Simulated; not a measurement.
# Molecular dynamics, with input and output: C2H8AlF (part 1 of 4)

C2H8AlF, computed with RKS PBE0/6-31G*.

It belongs to a series of runs on one base structure; here: dynamics from the highest image of the converged band.

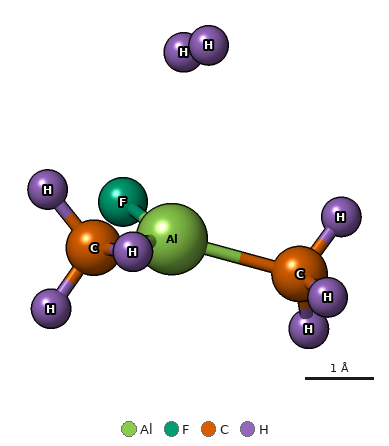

Fig. 1: The structure as given in the input (ball-and-stick view, seen at a tilt). Sticks mark near contacts. Bond lengths as drawn: Al–C 1.95 Å, Al–F 1.67 Å, C–H 1.10 Å and H–H 0.75 Å.

### Input file
```yaml
crystal:
  periodic: [false, false, false]
  atoms:
    - { symbol: Al, position_ang: [0.002315, -0.245578, -0.089298] }
    - { symbol: F, position_ang: [-0.002684, -0.594205, 1.542982] }
    - { symbol: C, position_ang: [1.751282, -0.112842, -0.949439] }
    - { symbol: H, position_ang: [2.164365, -1.111657, -1.143624] }
    - { symbol: H, position_ang: [1.706069, 0.41009, -1.911641] }
    - { symbol: H, position_ang: [2.476078, 0.408012, -0.312885] }
    - { symbol: C, position_ang: [-1.746261, -0.084576, -0.94585] }
    - { symbol: H, position_ang: [-2.31843, -1.016046, -0.849122] }
    - { symbol: H, position_ang: [-2.348046, 0.70016, -0.470564] }
    - { symbol: H, position_ang: [-1.673762, 0.150796, -2.013562] }
    - { symbol: H, position_ang: [0.073824, 2.524957, 0.867564] }
    - { symbol: H, position_ang: [0.06105, 2.05379, 1.445141] }
basis:
  gaussian: { orbitals: "6-31G*" }
hamiltonian:
  xc: pbe0
md:
  timestep: 0.5
  n_steps: 200
  ensemble: nve
  temperature: 100.0
  initial_velocities: maxwell_boltzmann
  seed: 11093
```

Launched with:
```bash
dft run input.yaml --threads 1 --pin off --max-ram 2048MiB --backend cpu --events-out ev --progress --plain --runs-dir out
```

### Log
```
Engine: dft, aarch64-unknown-linux-gnu
Functional definition: PBE0
  parameter a = 0.25
  parameter kappa = 0.804
  parameter beta = 0.06672455060314922
  exchange = (1 - a)*pbe_x(kappa = kappa, mu = beta*pi^2/3) + a*exact_x
  correlation = pbe_c(beta = beta)
911 factors; integrals over basis functions are off by at most 4.1e-4 eV
mean field evaluation 1: about -11502.5073 eV, gradient 6.3e1 eV
mean field evaluation 2: about -11499.7156 eV, gradient 7.3e1 eV
mean field evaluation 4: about -11510.9364 eV, gradient 1.9e0 eV
mean field evaluation 8: about -11510.9495 eV, gradient 1.9e-2 eV
mean field -11510.94946307 eV, -423.0195903661 hartree, gradient 4.1e-5 eV, S^2 0.000000; 0 other end points of the search recorded, 0 dependent functions left out
the calculation of the forces begins
reference -11510.94949555 eV, -423.0195915598 hartree; 21, 21 occupied and 59, 59 virtual orbitals, 911 factors
md step     0: t =     0.00 fs  T =   100.0 K  F+E_penalty+E_count = -11510.94946307 eV  E_kin = 0.129260 eV  conserved = -11510.82020307 eV  (23 SCF iters)
these checks for a lower state are left out or cut short: starts, cluster_reference, orbital_swaps, neighbouring_geometries, increment
911 factors; integrals over basis functions are off by at most 4.1e-4 eV
mean field evaluation 16: about -11510.9428 eV, gradient 6.2e-1 eV
mean field -11510.94434383 eV, -423.0194022375 hartree, gradient 1.8e-5 eV, S^2 0.000000; 0 other end points of the search recorded, 0 dependent functions left out
the calculation of the forces begins
reference -11510.94437630 eV, -423.0194034308 hartree; 21, 21 occupied and 59, 59 virtual orbitals, 911 factors
md step     1: t =     0.50 fs  T =    96.1 K  F+E_penalty+E_count = -11510.94434383 eV  E_kin = 0.124279 eV  conserved = -11510.82006485 eV  (22 SCF iters)
[... from here on the SCF iterations and repeated set-up lines of each step are left out, up to the last step ...]
md step     2: t =     1.00 fs  T =    86.7 K  F+E_penalty+E_count = -11510.93166668 eV  E_kin = 0.112080 eV  conserved = -11510.81958645 eV  (22 SCF iters)
md step     3: t =     1.50 fs  T =    77.2 K  F+E_penalty+E_count = -11510.91887047 eV  E_kin = 0.099773 eV  conserved = -11510.81909752 eV  (22 SCF iters)
md step     4: t =     2.00 fs  T =    73.0 K  F+E_penalty+E_count = -11510.91335358 eV  E_kin = 0.094354 eV  conserved = -11510.81899993 eV  (22 SCF iters)
md step     5: t =     2.50 fs  T =    75.2 K  F+E_penalty+E_count = -11510.91661232 eV  E_kin = 0.097265 eV  conserved = -11510.81934750 eV  (22 SCF iters)
md step     6: t =     3.00 fs  T =    80.2 K  F+E_penalty+E_count = -11510.92344829 eV  E_kin = 0.103650 eV  conserved = -11510.81979801 eV  (22 SCF iters)
md step     7: t =     3.50 fs  T =    82.7 K  F+E_penalty+E_count = -11510.92690785 eV  E_kin = 0.106906 eV  conserved = -11510.82000191 eV  (22 SCF iters)
md step     8: t =     4.00 fs  T =    80.2 K  F+E_penalty+E_count = -11510.92356343 eV  E_kin = 0.103678 eV  conserved = -11510.81988546 eV  (21 SCF iters)
md step     9: t =     4.50 fs  T =    73.7 K  F+E_penalty+E_count = -11510.91488822 eV  E_kin = 0.095295 eV  conserved = -11510.81959279 eV  (22 SCF iters)
md step    10: t =     5.00 fs  T =    66.5 K  F+E_penalty+E_count = -11510.90523740 eV  E_kin = 0.085927 eV  conserved = -11510.81931057 eV  (22 SCF iters)
md step    11: t =     5.50 fs  T =    61.7 K  F+E_penalty+E_count = -11510.89895535 eV  E_kin = 0.079787 eV  conserved = -11510.81916880 eV  (23 SCF iters)
md step    12: t =     6.00 fs  T =    61.1 K  F+E_penalty+E_count = -11510.89824963 eV  E_kin = 0.079028 eV  conserved = -11510.81922139 eV  (22 SCF iters)
md step    13: t =     6.50 fs  T =    64.1 K  F+E_penalty+E_count = -11510.90228869 eV  E_kin = 0.082841 eV  conserved = -11510.81944720 eV  (22 SCF iters)
md step    14: t =     7.00 fs  T =    67.9 K  F+E_penalty+E_count = -11510.90757447 eV  E_kin = 0.087831 eV  conserved = -11510.81974331 eV  (22 SCF iters)
md step    15: t =     7.50 fs  T =    69.4 K  F+E_penalty+E_count = -11510.90965423 eV  E_kin = 0.089724 eV  conserved = -11510.81993067 eV  (21 SCF iters)
md step    16: t =     8.00 fs  T =    66.6 K  F+E_penalty+E_count = -11510.90593052 eV  E_kin = 0.086097 eV  conserved = -11510.81983356 eV  (22 SCF iters)
md step    17: t =     8.50 fs  T =    60.9 K  F+E_penalty+E_count = -11510.89820880 eV  E_kin = 0.078757 eV  conserved = -11510.81945209 eV  (22 SCF iters)
md step    18: t =     9.00 fs  T =    56.8 K  F+E_penalty+E_count = -11510.89243369 eV  E_kin = 0.073359 eV  conserved = -11510.81907446 eV  (21 SCF iters)
md step    19: t =     9.50 fs  T =    58.2 K  F+E_penalty+E_count = -11510.89426802 eV  E_kin = 0.075196 eV  conserved = -11510.81907183 eV  (21 SCF iters)
md step    20: t =    10.00 fs  T =    65.2 K  F+E_penalty+E_count = -11510.90370665 eV  E_kin = 0.084217 eV  conserved = -11510.81948932 eV  (24 SCF iters)
md step    21: t =    10.50 fs  T =    73.1 K  F+E_penalty+E_count = -11510.91445778 eV  E_kin = 0.094482 eV  conserved = -11510.81997588 eV  (22 SCF iters)
md step    22: t =    11.00 fs  T =    76.5 K  F+E_penalty+E_count = -11510.91903272 eV  E_kin = 0.098867 eV  conserved = -11510.82016533 eV  (21 SCF iters)
md step    23: t =    11.50 fs  T =    72.9 K  F+E_penalty+E_count = -11510.91425646 eV  E_kin = 0.094275 eV  conserved = -11510.81998099 eV  (22 SCF iters)
md step    24: t =    12.00 fs  T =    64.3 K  F+E_penalty+E_count = -11510.90267085 eV  E_kin = 0.083080 eV  conserved = -11510.81959044 eV  (22 SCF iters)
md step    25: t =    12.50 fs  T =    54.9 K  F+E_penalty+E_count = -11510.89015828 eV  E_kin = 0.070939 eV  conserved = -11510.81921941 eV  (21 SCF iters)
md step    26: t =    13.00 fs  T =    49.1 K  F+E_penalty+E_count = -11510.88245376 eV  E_kin = 0.063422 eV  conserved = -11510.81903223 eV  (21 SCF iters)
md step    27: t =    13.50 fs  T =    49.0 K  F+E_penalty+E_count = -11510.88248410 eV  E_kin = 0.063385 eV  conserved = -11510.81909873 eV  (21 SCF iters)
md step    28: t =    14.00 fs  T =    54.0 K  F+E_penalty+E_count = -11510.88921029 eV  E_kin = 0.069819 eV  conserved = -11510.81939172 eV  (21 SCF iters)
md step    29: t =    14.50 fs  T =    60.6 K  F+E_penalty+E_count = -11510.89808533 eV  E_kin = 0.078300 eV  conserved = -11510.81978557 eV  (22 SCF iters)
md step    30: t =    15.00 fs  T =    64.2 K  F+E_penalty+E_count = -11510.90311590 eV  E_kin = 0.083045 eV  conserved = -11510.82007058 eV  (21 SCF iters)
md step    31: t =    15.50 fs  T =    62.0 K  F+E_penalty+E_count = -11510.90016505 eV  E_kin = 0.080129 eV  conserved = -11510.82003617 eV  (22 SCF iters)
md step    32: t =    16.00 fs  T =    54.5 K  F+E_penalty+E_count = -11510.89006545 eV  E_kin = 0.070419 eV  conserved = -11510.81964651 eV  (22 SCF iters)
md step    33: t =    16.50 fs  T =    46.2 K  F+E_penalty+E_count = -11510.87891505 eV  E_kin = 0.059744 eV  conserved = -11510.81917104 eV  (21 SCF iters)
md step    34: t =    17.00 fs  T =    42.5 K  F+E_penalty+E_count = -11510.87390757 eV  E_kin = 0.054896 eV  conserved = -11510.81901133 eV  (21 SCF iters)
md step    35: t =    17.50 fs  T =    45.0 K  F+E_penalty+E_count = -11510.87745992 eV  E_kin = 0.058173 eV  conserved = -11510.81928689 eV  (21 SCF iters)
md step    36: t =    18.00 fs  T =    50.9 K  F+E_penalty+E_count = -11510.88547796 eV  E_kin = 0.065769 eV  conserved = -11510.81970865 eV  (22 SCF iters)
md step    37: t =    18.50 fs  T =    55.4 K  F+E_penalty+E_count = -11510.89150030 eV  E_kin = 0.071578 eV  conserved = -11510.81992192 eV  (21 SCF iters)
md step    38: t =    19.00 fs  T =    55.8 K  F+E_penalty+E_count = -11510.89199258 eV  E_kin = 0.072166 eV  conserved = -11510.81982672 eV  (21 SCF iters)
md step    39: t =    19.50 fs  T =    53.0 K  F+E_penalty+E_count = -11510.88808979 eV  E_kin = 0.068532 eV  conserved = -11510.81955769 eV  (21 SCF iters)
md step    40: t =    20.00 fs  T =    49.9 K  F+E_penalty+E_count = -11510.88375064 eV  E_kin = 0.064445 eV  conserved = -11510.81930528 eV  (22 SCF iters)
md step    41: t =    20.50 fs  T =    49.2 K  F+E_penalty+E_count = -11510.88284148 eV  E_kin = 0.063642 eV  conserved = -11510.81919943 eV  (21 SCF iters)
md step    42: t =    21.00 fs  T =    52.4 K  F+E_penalty+E_count = -11510.88701810 eV  E_kin = 0.067733 eV  conserved = -11510.81928551 eV  (21 SCF iters)
md step    43: t =    21.50 fs  T =    58.3 K  F+E_penalty+E_count = -11510.89494027 eV  E_kin = 0.075407 eV  conserved = -11510.81953342 eV  (24 SCF iters)
md step    44: t =    22.00 fs  T =    64.2 K  F+E_penalty+E_count = -11510.90276229 eV  E_kin = 0.082921 eV  conserved = -11510.81984110 eV  (22 SCF iters)
md step    45: t =    22.50 fs  T =    66.4 K  F+E_penalty+E_count = -11510.90582192 eV  E_kin = 0.085781 eV  conserved = -11510.82004062 eV  (22 SCF iters)
md step    46: t =    23.00 fs  T =    62.9 K  F+E_penalty+E_count = -11510.90130739 eV  E_kin = 0.081350 eV  conserved = -11510.81995763 eV  (22 SCF iters)
md step    47: t =    23.50 fs  T =    55.1 K  F+E_penalty+E_count = -11510.89083220 eV  E_kin = 0.071271 eV  conserved = -11510.81956167 eV  (22 SCF iters)
md step    48: t =    24.00 fs  T =    47.6 K  F+E_penalty+E_count = -11510.88064304 eV  E_kin = 0.061543 eV  conserved = -11510.81910051 eV  (23 SCF iters)
md step    49: t =    24.50 fs  T =    45.5 K  F+E_penalty+E_count = -11510.87773299 eV  E_kin = 0.058766 eV  conserved = -11510.81896733 eV  (21 SCF iters)
md step    50: t =    25.00 fs  T =    50.1 K  F+E_penalty+E_count = -11510.88407283 eV  E_kin = 0.064771 eV  conserved = -11510.81930190 eV  (21 SCF iters)
md step    51: t =    25.50 fs  T =    57.9 K  F+E_penalty+E_count = -11510.89461999 eV  E_kin = 0.074802 eV  conserved = -11510.81981802 eV  (22 SCF iters)
md step    52: t =    26.00 fs  T =    62.9 K  F+E_penalty+E_count = -11510.90145973 eV  E_kin = 0.081343 eV  conserved = -11510.82011684 eV  (23 SCF iters)
md step    53: t =    26.50 fs  T =    61.7 K  F+E_penalty+E_count = -11510.89974716 eV  E_kin = 0.079702 eV  conserved = -11510.82004475 eV  (22 SCF iters)
md step    54: t =    27.00 fs  T =    54.6 K  F+E_penalty+E_count = -11510.89025059 eV  E_kin = 0.070534 eV  conserved = -11510.81971695 eV  (22 SCF iters)
md step    55: t =    27.50 fs  T =    45.2 K  F+E_penalty+E_count = -11510.87782190 eV  E_kin = 0.058478 eV  conserved = -11510.81934405 eV  (22 SCF iters)
md step    56: t =    28.00 fs  T =    38.0 K  F+E_penalty+E_count = -11510.86819083 eV  E_kin = 0.049093 eV  conserved = -11510.81909811 eV  (21 SCF iters)
md step    57: t =    28.50 fs  T =    35.7 K  F+E_penalty+E_count = -11510.86519808 eV  E_kin = 0.046128 eV  conserved = -11510.81906977 eV  (21 SCF iters)
md step    58: t =    29.00 fs  T =    38.7 K  F+E_penalty+E_count = -11510.86928974 eV  E_kin = 0.050024 eV  conserved = -11510.81926599 eV  (21 SCF iters)
md step    59: t =    29.50 fs  T =    44.7 K  F+E_penalty+E_count = -11510.87741334 eV  E_kin = 0.057807 eV  conserved = -11510.81960600 eV  (22 SCF iters)
md step    60: t =    30.00 fs  T =    49.9 K  F+E_penalty+E_count = -11510.88437113 eV  E_kin = 0.064451 eV  conserved = -11510.81992017 eV  (22 SCF iters)
md step    61: t =    30.50 fs  T =    50.7 K  F+E_penalty+E_count = -11510.88553331 eV  E_kin = 0.065533 eV  conserved = -11510.82000013 eV  (22 SCF iters)
md step    62: t =    31.00 fs  T =    46.6 K  F+E_penalty+E_count = -11510.87998082 eV  E_kin = 0.060236 eV  conserved = -11510.81974502 eV  (23 SCF iters)
md step    63: t =    31.50 fs  T =    40.6 K  F+E_penalty+E_count = -11510.87181328 eV  E_kin = 0.052488 eV  conserved = -11510.81932510 eV  (22 SCF iters)
md step    64: t =    32.00 fs  T =    37.4 K  F+E_penalty+E_count = -11510.86740900 eV  E_kin = 0.048294 eV  conserved = -11510.81911455 eV  (22 SCF iters)
md step    65: t =    32.50 fs  T =    39.1 K  F+E_penalty+E_count = -11510.86991393 eV  E_kin = 0.050595 eV  conserved = -11510.81931887 eV  (24 SCF iters)
md step    66: t =    33.00 fs  T =    43.8 K  F+E_penalty+E_count = -11510.87629219 eV  E_kin = 0.056558 eV  conserved = -11510.81973419 eV  (22 SCF iters)
md step    67: t =    33.50 fs  T =    46.6 K  F+E_penalty+E_count = -11510.88024594 eV  E_kin = 0.060257 eV  conserved = -11510.81998919 eV  (22 SCF iters)
md step    68: t =    34.00 fs  T =    44.7 K  F+E_penalty+E_count = -11510.87767507 eV  E_kin = 0.057757 eV  conserved = -11510.81991781 eV  (21 SCF iters)
md step    69: t =    34.50 fs  T =    38.5 K  F+E_penalty+E_count = -11510.86935786 eV  E_kin = 0.049736 eV  conserved = -11510.81962217 eV  (22 SCF iters)
md step    70: t =    35.00 fs  T =    31.2 K  F+E_penalty+E_count = -11510.85963011 eV  E_kin = 0.040324 eV  conserved = -11510.81930624 eV  (22 SCF iters)
md step    71: t =    35.50 fs  T =    26.4 K  F+E_penalty+E_count = -11510.85331534 eV  E_kin = 0.034186 eV  conserved = -11510.81912977 eV  (21 SCF iters)
md step    72: t =    36.00 fs  T =    26.3 K  F+E_penalty+E_count = -11510.85316324 eV  E_kin = 0.034001 eV  conserved = -11510.81916258 eV  (21 SCF iters)
md step    73: t =    36.50 fs  T =    30.4 K  F+E_penalty+E_count = -11510.85866256 eV  E_kin = 0.039271 eV  conserved = -11510.81939141 eV  (21 SCF iters)
md step    74: t =    37.00 fs  T =    36.0 K  F+E_penalty+E_count = -11510.86623777 eV  E_kin = 0.046510 eV  conserved = -11510.81972821 eV  (23 SCF iters)
md step    75: t =    37.50 fs  T =    39.2 K  F+E_penalty+E_count = -11510.87071101 eV  E_kin = 0.050698 eV  conserved = -11510.82001274 eV  (23 SCF iters)
md step    76: t =    38.00 fs  T =    37.0 K  F+E_penalty+E_count = -11510.86788833 eV  E_kin = 0.047838 eV  conserved = -11510.82005013 eV  (23 SCF iters)
md step    77: t =    38.50 fs  T =    29.2 K  F+E_penalty+E_count = -11510.85752615 eV  E_kin = 0.037789 eV  conserved = -11510.81973689 eV  (21 SCF iters)
md step    78: t =    39.00 fs  T =    19.7 K  F+E_penalty+E_count = -11510.84468730 eV  E_kin = 0.025460 eV  conserved = -11510.81922723 eV  (22 SCF iters)
md step    79: t =    39.50 fs  T =    14.1 K  F+E_penalty+E_count = -11510.83718790 eV  E_kin = 0.018277 eV  conserved = -11510.81891100 eV  (22 SCF iters)
md step    80: t =    40.00 fs  T =    16.0 K  F+E_penalty+E_count = -11510.83978522 eV  E_kin = 0.020720 eV  conserved = -11510.81906477 eV  (19 SCF iters)
md step    81: t =    40.50 fs  T =    23.7 K  F+E_penalty+E_count = -11510.85018226 eV  E_kin = 0.030639 eV  conserved = -11510.81954376 eV  (21 SCF iters)
md step    82: t =    41.00 fs  T =    31.8 K  F+E_penalty+E_count = -11510.86110523 eV  E_kin = 0.041154 eV  conserved = -11510.81995120 eV  (21 SCF iters)
md step    83: t =    41.50 fs  T =    35.7 K  F+E_penalty+E_count = -11510.86612559 eV  E_kin = 0.046088 eV  conserved = -11510.82003736 eV  (21 SCF iters)
md step    84: t =    42.00 fs  T =    33.8 K  F+E_penalty+E_count = -11510.86357757 eV  E_kin = 0.043744 eV  conserved = -11510.81983376 eV  (21 SCF iters)
md step    85: t =    42.50 fs  T =    28.5 K  F+E_penalty+E_count = -11510.85633915 eV  E_kin = 0.036821 eV  conserved = -11510.81951778 eV  (22 SCF iters)
md step    86: t =    43.00 fs  T =    23.2 K  F+E_penalty+E_count = -11510.84921133 eV  E_kin = 0.029951 eV  conserved = -11510.81926063 eV  (21 SCF iters)
md step    87: t =    43.50 fs  T =    20.9 K  F+E_penalty+E_count = -11510.84619866 eV  E_kin = 0.027032 eV  conserved = -11510.81916690 eV  (21 SCF iters)
md step    88: t =    44.00 fs  T =    22.8 K  F+E_penalty+E_count = -11510.84877284 eV  E_kin = 0.029503 eV  conserved = -11510.81927011 eV  (24 SCF iters)
md step    89: t =    44.50 fs  T =    27.7 K  F+E_penalty+E_count = -11510.85532160 eV  E_kin = 0.035791 eV  conserved = -11510.81953025 eV  (23 SCF iters)
md step    90: t =    45.00 fs  T =    32.5 K  F+E_penalty+E_count = -11510.86184810 eV  E_kin = 0.042025 eV  conserved = -11510.81982292 eV  (22 SCF iters)
md step    91: t =    45.50 fs  T =    34.1 K  F+E_penalty+E_count = -11510.86400899 eV  E_kin = 0.044051 eV  conserved = -11510.81995789 eV  (21 SCF iters)
md step    92: t =    46.00 fs  T =    31.1 K  F+E_penalty+E_count = -11510.86004214 eV  E_kin = 0.040254 eV  conserved = -11510.81978774 eV  (21 SCF iters)
md step    93: t =    46.50 fs  T =    25.9 K  F+E_penalty+E_count = -11510.85282403 eV  E_kin = 0.033438 eV  conserved = -11510.81938595 eV  (22 SCF iters)
md step    94: t =    47.00 fs  T =    22.8 K  F+E_penalty+E_count = -11510.84852631 eV  E_kin = 0.029440 eV  conserved = -11510.81908593 eV  (21 SCF iters)
md step    95: t =    47.50 fs  T =    25.1 K  F+E_penalty+E_count = -11510.85162204 eV  E_kin = 0.032436 eV  conserved = -11510.81918653 eV  (21 SCF iters)
md step    96: t =    48.00 fs  T =    31.7 K  F+E_penalty+E_count = -11510.86058790 eV  E_kin = 0.040983 eV  conserved = -11510.81960459 eV  (22 SCF iters)
md step    97: t =    48.50 fs  T =    38.0 K  F+E_penalty+E_count = -11510.86910804 eV  E_kin = 0.049142 eV  conserved = -11510.81996607 eV  (22 SCF iters)
md step    98: t =    49.00 fs  T =    39.9 K  F+E_penalty+E_count = -11510.87152611 eV  E_kin = 0.051523 eV  conserved = -11510.82000354 eV  (22 SCF iters)
md step    99: t =    49.50 fs  T =    36.5 K  F+E_penalty+E_count = -11510.86696261 eV  E_kin = 0.047222 eV  conserved = -11510.81974103 eV  (22 SCF iters)
md step   100: t =    50.00 fs  T =    30.8 K  F+E_penalty+E_count = -11510.85919759 eV  E_kin = 0.039823 eV  conserved = -11510.81937498 eV  (23 SCF iters)
md step   101: t =    50.50 fs  T =    26.8 K  F+E_penalty+E_count = -11510.85378422 eV  E_kin = 0.034682 eV  conserved = -11510.81910234 eV  (21 SCF iters)
md step   102: t =    51.00 fs  T =    27.8 K  F+E_penalty+E_count = -11510.85495031 eV  E_kin = 0.035911 eV  conserved = -11510.81903972 eV  (21 SCF iters)
md step   103: t =    51.50 fs  T =    34.4 K  F+E_penalty+E_count = -11510.86367546 eV  E_kin = 0.044462 eV  conserved = -11510.81921312 eV  (21 SCF iters)
md step   104: t =    52.00 fs  T =    44.6 K  F+E_penalty+E_count = -11510.87724303 eV  E_kin = 0.057680 eV  conserved = -11510.81956274 eV  (22 SCF iters)
md step   105: t =    52.50 fs  T =    54.4 K  F+E_penalty+E_count = -11510.89023760 eV  E_kin = 0.070295 eV  conserved = -11510.81994256 eV  (22 SCF iters)
md step   106: t =    53.00 fs  T =    59.4 K  F+E_penalty+E_count = -11510.89692672 eV  E_kin = 0.076784 eV  conserved = -11510.82014253 eV  (22 SCF iters)
md step   107: t =    53.50 fs  T =    57.7 K  F+E_penalty+E_count = -11510.89452851 eV  E_kin = 0.074538 eV  conserved = -11510.81999021 eV  (22 SCF iters)
```

The PBE0/6-31G* dynamics run behind this (12 atoms in its input) took 12 min (wall time) on one thread of Arm Neoverse V1, with a peak memory of 0.16 GiB. The host was shared, and the program was a development build.
